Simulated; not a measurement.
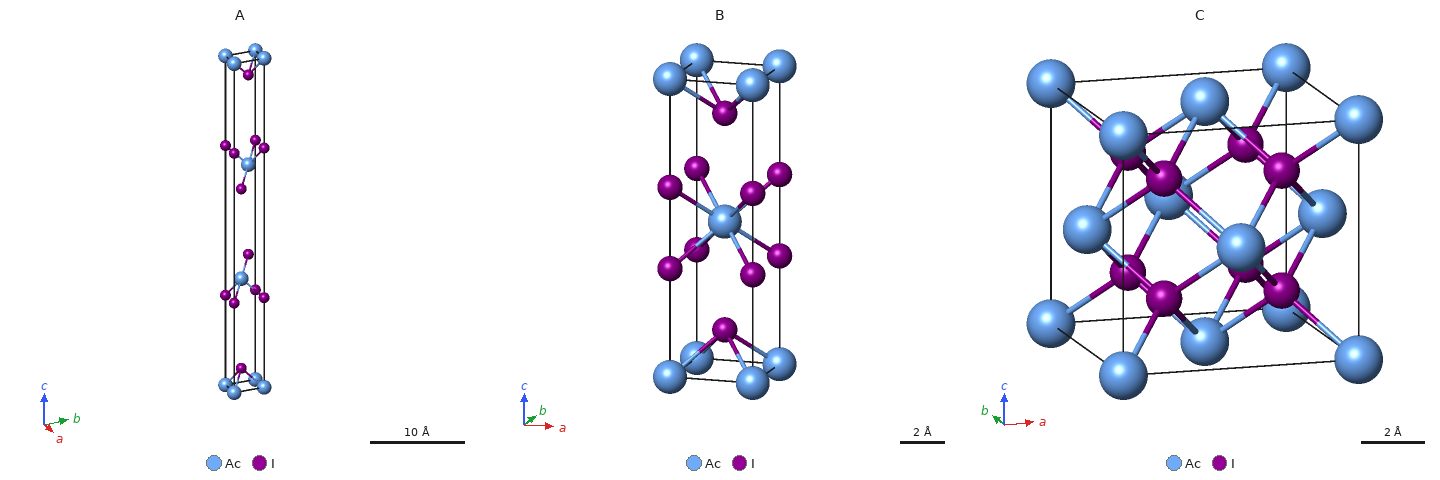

Three structures of AcI$_{2}$, each relaxed to rest (conventional cells in solid outline, small ones repeated, each panel with its own scale). Method: DFT PBEsol, scalar-relativistic, plane waves, PAW, without spin polarisation.

What are the structures shown?

Answer. A: cadmium chloride (CdCl₂) type, R-3m; B: 6 atoms a cell on a body-centred tetragonal lattice, I4/mmm; C: fluorite (CaF₂ type), Fm-3m.

Which of these is lowest in energy, and how far above it do the others lie?

Answer. B, then A (+101 meV/atom) and C (+222 meV/atom), energies at zero smearing.

Collect the results in a table.

Answer.
| panel | structure | E − E(lowest) (meV/atom) | volume (Å³/atom) | gap (eV) |
| --- | --- | --- | --- | --- |
| B | I4/mmm | 0 | 37.3 | metal |
| A | R-3m | 101 | 64.0 | metal |
| C | Fm-3m | 222 | 40.5 | metal |

Some of these may be structure types tried for this composition rather than known phases, and the most stable form need not be among them. Gaps are taken on the k-mesh, the band path or extra points of each run.

Wall-clock times with 3 atoms in the input: PBEsol single point, 11 s; PBEsol fixed-volume relaxation (2 runs), 32 s to 2.1 min each. They ran on 4 threads of Arm Neoverse V2 (where recorded). The times give a sense of scale, and aren't a controlled comparison. Some hosts were shared with other jobs. The program was a development build.
